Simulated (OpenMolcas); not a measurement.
**One shape, several levels: CH2BrCl (bromochloromethane)**

Aim: a comparison of 3 runs (CCSD(T)/def2-SVP, CCSD(T)/def2-SVPD, CCSD(T)/def2-TZVP) of CH2BrCl (bromochloromethane). 

Program for the calculation: OpenMolcas 26.06.

**1. The structure to begin with**

CH2BrCl: 5 atoms, total charge 0, spin state singlet. SMILES: `ClCBr`. Geometry: relaxed at GFN2-xTB.

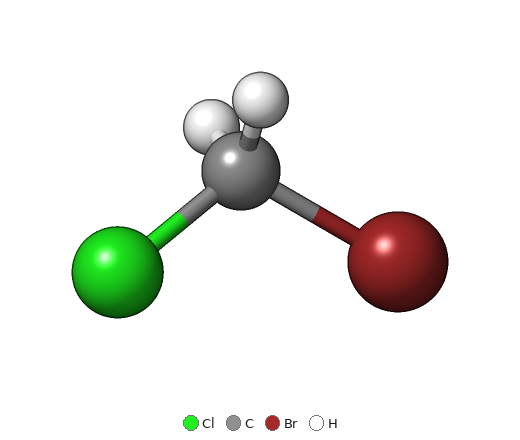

Viewed from a chosen angle; chlorine green, carbon grey, bromine red, hydrogen white.

**2. The energy at CCSD(T)/def2-SVP (run 1)**

job.inp

```
* CH2BrCl CCSD(T)
&gateway
baslib = $CurrDir
coord
5
bohr
Cl    -3.06978450     0.29591221     1.00321781
C      0.00939194     0.09486425    -0.31131348
Br     2.48102143    -1.14400240     2.09421339
H      0.60671547     1.97474490    -0.89561680
H     -0.02734434    -1.22151897    -1.89050091
basis = def2-SVP
group = NoSym
&seward
&scf
prorbitals = 0
&rasscf
fileorb = $Project.ScfOrb
spin = 1
nactel = 0 0 0
inactive = 30
ras2 = 0
outorbitals = Canonical
orblisting = Nothing
&motra
jobiph
frozen = 15
&ccsdt
cct
triples = 2
iterations = 50
extrapolation = 5 4
```

The basis set def2-SVP is read from a file made from the Basis Set Exchange's data (not shown).

Command:

```
$ export MOLCAS_MEM=1860
$ pymolcas job.inp > job.log
```

The log of the run:

```text
--- Start Module: gateway ---
[...]
--- Stop Module: gateway /rc=_RC_ALL_IS_WELL_ ---
[...]
      Basis functions           74
[...]
       Convergence after  11 Iterations
[...]
::    Total SCF energy                              -3070.4433182792
[...]
      Total spin, S                                     0.0000000000
[...]
      Number of active orbitals                  0
[...]
      Spin quantum number                      0.0
[...]
      Active orbitals                            0
[...]
      Number of CSFs                             1
[...]
      Number of root(s) required                 1
[...]
      Convergence after  4 iterations
[...]
      Natural orbitals and occupation numbers for root  1
      ************************************************************************************************************************
      *                                                    Final results                                                     *
      ************************************************************************************************************************
[...]
::    RASSCF root number  1 Total energy:  -3070.44331828
[...]
      Total electronic charge=   60.000000
      Total            charge=   -0.000000
[...]
      Dipole Moment (debye):
      Origin of the operator (angstrom)=    0.3688   -0.3229    0.8019
                   X=  4.2747E-01               Y=  4.5660E-01               Z= -1.7383E+00           Total=  1.8474E+00
      Quadrupole Moment (debye*angstrom):
[...]
--- Start Module: motra ---
[...]
--- Stop Module: motra /rc=_RC_ALL_IS_WELL_ ---
--- Start Module: ccsdt ---
[...]
      Convergence after                    10  Iterations
      Total energy (diff) :   -3070.97676899       0.00000007
[...]
 METHOD                       : CCSD+T(CCSD)+<T3(1)WT1> = CCSD(T)
[...]
       CCSD     =     -3070.9767689870046
[...]
```

Wall time 25 s (1 thread of Arm Neoverse V1, shared host); peak memory 0.43 GiB.

**3. A single-point energy at CCSD(T)/def2-SVPD (Cholesky decomposition) (run 2)**

job.input

```
&GATEWAY
 BASLIB = $CurrDir
 COORD
 5
 bohr
 Cl    -3.06978450     0.29591221     1.00321781
 C      0.00939194     0.09486425    -0.31131348
 Br     2.48102143    -1.14400240     2.09421339
 H      0.60671547     1.97474490    -0.89561680
 H     -0.02734434    -1.22151897    -1.89050091
 BASIS = def2-SVPD
 GROUP = NoSym

&SEWARD
 HIGH

&SCF
 PRORBITALS = 0

&CHCC
 FROZEN = 15

&CHT3
 FROZEN = 15
```

The basis set def2-SVPD is read from a file made from the Basis Set Exchange's data (not shown).

Command:

```
$ export MOLCAS_MEM=1860
$ pymolcas job.input > job.log
```

The log of the run:

```text
--- Start Module: gateway ---
[...]
--- Stop Module: gateway /rc=_RC_ALL_IS_WELL_ ---
[...]
      Basis functions          104
[...]
       Convergence after  11 Iterations
[...]
::    Total SCF energy                              -3070.4574821586
[...]
      Total spin, S                                     0.0000000000
[...]
      Total electronic charge=   60.000000
      Total            charge=   -0.000000
[...]
      Dipole Moment (debye):
      Origin of the operator (angstrom)=    0.3688   -0.3229    0.8019
                   X=  4.2378E-01               Y=  4.3797E-01               Z= -1.6760E+00           Total=  1.7833E+00
      Quadrupole Moment (debye*angstrom):
[...]
--- Start Module: chcc ---
[...]
--- Stop Module: chcc /rc=_RC_ALL_IS_WELL_ ---
[...]
--- Start Module: cht3 ---
[...]
--- Stop Module: cht3 /rc=_RC_ALL_IS_WELL_ ---
[...]
```

Run time: 3.8 min. Hardware: 1 thread of Arm Neoverse V1, shared host; peak memory 0.17 GiB.

**4. A single-point energy at CCSD(T)/def2-TZVP (Cholesky decomposition) (run 3)**

job.input

```
>>> EXPORT MOLCAS_PRINT=2
&GATEWAY
BasLib=$CurrDir
Coord
5
bohr
Cl    -3.06978450     0.29591221     1.00321781
C      0.00939194     0.09486425    -0.31131348
Br     2.48102143    -1.14400240     2.09421339
H      0.60671547     1.97474490    -0.89561680
H     -0.02734434    -1.22151897    -1.89050091
Basis=def2-TZVP
Group=NoSym
&SEWARD
High
&SCF
PrOrbitals=0
&CHCC
Frozen=15
&CHT3
Frozen=15
```

The basis set def2-TZVP is read from a file made from the Basis Set Exchange's data (not shown).

Command:

```
$ export MOLCAS_MEM=1860
$ pymolcas job.input > job.log
```

The log of the run:

```text
--- Start Module: gateway ---
[...]
--- Stop Module: gateway /rc=_RC_ALL_IS_WELL_ ---
[...]
      Basis functions          128
[...]
       Convergence after  11 Iterations
[...]
::    Total SCF energy                              -3070.9658075960
[...]
      Total spin, S                                     0.0000000000
[...]
      Total electronic charge=   60.000000
      Total            charge=   -0.000000
[...]
      Dipole Moment (debye):
      Origin of the operator (angstrom)=    0.3688   -0.3229    0.8019
                   X=  3.6250E-01               Y=  4.6326E-01               Z= -1.7184E+00           Total=  1.8163E+00
      Quadrupole Moment (debye*angstrom):
[...]
--- Start Module: chcc ---
[...]
--- Stop Module: chcc /rc=_RC_ALL_IS_WELL_ ---
[...]
--- Start Module: cht3 ---
[...]
--- Stop Module: cht3 /rc=_RC_ALL_IS_WELL_ ---
[...]
```

Wall time 12 min (1 thread of Arm Neoverse V1, shared host); peak memory 0.35 GiB.

**5. Overview of the runs**

```
run                                       level  integral approximation  module   energy (Eh)  dipole moment (D) of the reference  HOMO energy (eV)  LUMO energy (eV)  wall time
  1                            CCSD(T)/def2-SVP                    none       –  -3070.990025                                1.85            -11.27              3.53       25 s
  2  CCSD(T)/def2-SVPD (Cholesky decomposition)                 CD high    chcc  -3071.033708                                1.78            -11.44              1.93    3.8 min
  3  CCSD(T)/def2-TZVP (Cholesky decomposition)                 CD high    chcc  -3071.654002                                1.82            -11.36              3.01     12 min
```

**6. Summary of results**

```
                                           quantity           value
                                run 3: total energy  -3071.65400 Eh
          run 3: dipole moment (mean-field density)          1.82 D
         run 3: HOMO energy (Hartree–Fock orbitals)       -11.36 eV
         run 3: LUMO energy (Hartree–Fock orbitals)         3.01 eV
       run 3: HOMO–LUMO gap (Hartree–Fock orbitals)        14.37 eV
run 3: correlation energy (15 core orbitals frozen)      -688.2 mEh
                              run 3: (T) correction      -26.22 mEh
```

**Reading.** Over the runs the total energy spans 18.068 eV. All runs together took 17 min, the longest 12 min.
